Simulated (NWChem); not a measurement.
**Single-point calculation of AsH3**

System: AsH3.
Method: CAM-B3LYP/6-31G*, RKS (NWChem 7.3.0).

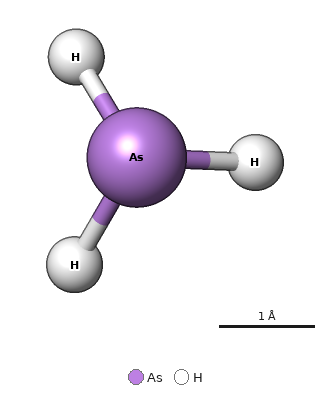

**Figure 1.** The structure as given in the input (ball-and-stick view, seen on its broad side).

Key numbers

| quantity | value |
| --- | --- |
| outcome | converged |
| total energy | −2237.484600 hartree |
| hardware | 1 thread of Intel Xeon (Granite Rapids), 16 GiB of memory available, shared host |
| wall time | 3.6 s |
| peak memory | 0.11 GiB |

Input file
```
start ash3
memory 2200 mb
geometry noautosym nocenter noautoz
As       0.935180      -0.459860       3.898900
H       -0.490150      -0.918400       3.627430
H        0.648820      -0.272590       5.381590
H        0.583520       0.988890       3.593840
end
basis spherical bse
As library 6-31G*
H library 6-31G*
end
dft
xc xcamb88 1.00 lyp 0.81 vwn_5 0.19 hfexch 1.00
cam 0.33 cam_alpha 0.19 cam_beta 0.46
grid fine
convergence energy 1e-08
direct
iterations 100
mulliken
print low
end
task dft energy
```

Command:
```bash
nwchem ash3.nw > ash3.out
```

Log
```
Northwest Computational Chemistry Package (NWChem) 7.3.0
             --------------------------------------------------------

           Job information
           ---------------

    nwchem branch   = 7.3.0
    use scalapack   = T
    input           = ash3.nw
    prefix          = ash3.
    data base       = ./ash3.db
    status          = startup
    nproc           =        1

           Memory information
           ------------------

    heap     =     72089596 doubles =      550.0 Mbytes
    stack    =     72089601 doubles =      550.0 Mbytes
    global   =    144179200 doubles =     1100.0 Mbytes (distinct from heap & stack)
    total    =    288358397 doubles =     2200.0 Mbytes
    verify   = yes
    hardfail = no

           Directory information
           ---------------------

  0 permanent = .
  0 scratch   = .

                                NWChem Input Module
                                -------------------

 Scaling coordinates for geometry "geometry" by  1.889725989
 (inverse scale =  0.529177249)

                             Geometry "geometry" -> ""
                             -------------------------

 Output coordinates in angstroms (scale by  1.889725989 to convert to a.u.)

  No.       Tag          Charge          X              Y              Z
 ---- ---------------- ---------- -------------- -------------- --------------
    1 As                  33.0000     0.93518000    -0.45986000     3.89890000
    2 H                    1.0000    -0.49015000    -0.91840000     3.62743000
    3 H                    1.0000     0.64882000    -0.27259000     5.38159000
    4 H                    1.0000     0.58352000     0.98889000     3.59384000

      Atomic Mass
      -----------

      As                74.921600
      H                  1.007825

 Effective nuclear repulsion energy (a.u.)      35.1532539545

            Nuclear Dipole moment (a.u.)
            ----------------------------
        X                 Y               Z
 ---------------- ---------------- ----------------
    59.7212560815   -29.0592235949   266.9550897493

            XYZ format geometry
            -------------------
     4
 geometry
 As                    0.93518000    -0.45986000     3.89890000
 H                    -0.49015000    -0.91840000     3.62743000
 H                     0.64882000    -0.27259000     5.38159000
 H                     0.58352000     0.98889000     3.59384000

 ==============================================================================
                                internuclear distances
 ------------------------------------------------------------------------------
       center one      |      center two      | atomic units |  angstroms
 ------------------------------------------------------------------------------
    2 H                |   1 As               |     2.87556  |     1.52168
    3 H                |   1 As               |     2.87552  |     1.52166
    4 H                |   1 As               |     2.87562  |     1.52171
 ------------------------------------------------------------------------------
                         number of included internuclear distances:          3
 ==============================================================================

 ==============================================================================
                                 internuclear angles
 ------------------------------------------------------------------------------
        center 1       |       center 2       |       center 3       |  degrees
 ------------------------------------------------------------------------------
    2 H                |   1 As               |   3 H                |    91.99
    2 H                |   1 As               |   4 H                |    91.99
    3 H                |   1 As               |   4 H                |    91.99
 ------------------------------------------------------------------------------
                            number of included internuclear angles:          3
 ==============================================================================

                      Basis "ao basis" -> "" (spherical)
                      -----
  [basis functions not shown]

 Summary of "ao basis" -> "" (spherical)
 ------------------------------------------------------------------------------
       Tag                 Description            Shells   Functions and Types
 ---------------- ------------------------------  ------  ---------------------
 As                          6-31G*                 12       32   5s4p3d
 H                           6-31G*                  2        2   2s

                                 NWChem DFT Module
                                 -----------------

  int_init: cando_txs set to always be  F
  Caching 1-el integrals
   Time after variat. SCF:      0.1

     ---------------------------------------------
      Total Density - Mulliken Population Analysis
     ---------------------------------------------

    Atom       Charge   Shell Charges
 -----------   ------   -------------------------------------------------------
    1 As  33    33.28   2.00  2.00  6.00  2.00  5.99  1.42  2.45  0.36  0.97  6.91  2.95  0.22
    2 H    1     0.91   0.43  0.48
    3 H    1     0.91   0.43  0.48
    4 H    1     0.91   0.43  0.48
   Time prior to 1st pass:      0.1

           Memory utilization after 1st SCF pass:
           Heap Space remaining (MW):       37.15            37145844
          Stack Space remaining (MW):       72.09            72089244

   convergence    iter        energy       DeltaE   RMS-Dens  Diis-err    time
 ---------------- ----- ----------------- --------- --------- ---------  ------
 d= 0,ls=0.0,diis     1  -2237.4702970874 -2.27D+03  7.34D-03  1.09D-01     0.5
 d= 0,ls=0.0,diis     2  -2237.4837358571 -1.34D-02  1.36D-03  1.93D-02     0.9
 d= 0,ls=0.0,diis     3  -2237.4844945252 -7.59D-04  5.88D-04  2.50D-03     1.3
 d= 0,ls=0.0,diis     4  -2237.4845932201 -9.87D-05  1.62D-04  8.84D-05     1.7
 d= 0,ls=0.0,diis     5  -2237.4845998297 -6.61D-06  3.89D-05  3.53D-07     2.1
 d= 0,ls=0.0,diis     6  -2237.4845999516 -1.22D-07  6.48D-06  1.80D-08     2.4
 d= 0,ls=0.0,diis     7  -2237.4845999554 -3.85D-09  1.55D-06  1.08D-09     2.8

         Total DFT energy =    -2237.484599955404
      One electron energy =    -3185.265398563565
           Coulomb energy =      996.856279719857
    Exchange-Corr. energy =      -84.228735066148
 Nuclear repulsion energy =       35.153253954452

 Numeric. integr. density =       35.999998585189

     Total iterative time =      2.7s

     ---------------------------------------------
      Total Density - Mulliken Population Analysis
     ---------------------------------------------

    Atom       Charge   Shell Charges
 -----------   ------   -------------------------------------------------------
    1 As  33    33.17   2.00  2.00  6.00  2.00  5.98  1.49  2.56  0.29  0.73  6.89  2.93  0.30
    2 H    1     0.94   0.47  0.47
    3 H    1     0.94   0.47  0.47
    4 H    1     0.94   0.47  0.47

     -------------------------------------------
      Total Density - Lowdin Population Analysis
     -------------------------------------------

    Atom       Charge   Shell Charges
 -----------   ------   -------------------------------------------------------
    1 As  33    33.17   2.00  2.00  5.99  1.99  5.89  1.13  2.28  0.49  1.25  6.67  3.08  0.40
    2 H    1     0.94   0.46  0.48
    3 H    1     0.94   0.46  0.48
    4 H    1     0.94   0.46  0.48

 Task  times  cpu:        2.8s     wall:        2.8s
 Total times  cpu:        2.8s     wall:        2.8s
```
